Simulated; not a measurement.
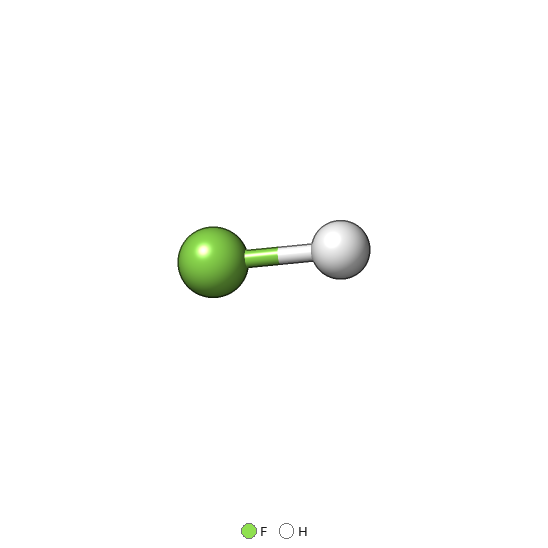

Sticks follow a distance rule. Harmonic vibrations computed with RKS PBE0-D4/def2-TZVP at a stationary point of the same level.

Is this a minimum or a saddle point?

A minimum: no imaginary frequency, and the lowest mode lies at 4154 cm⁻¹.

List the wavenumbers.

1 modes: 4154 cm⁻¹.

Run time: the PBE0-D4/def2-TZVP vibrational analysis behind this (2 atoms in its input) took 1.1 s of wall time on 2 threads (processor not recorded). The program was a development build.
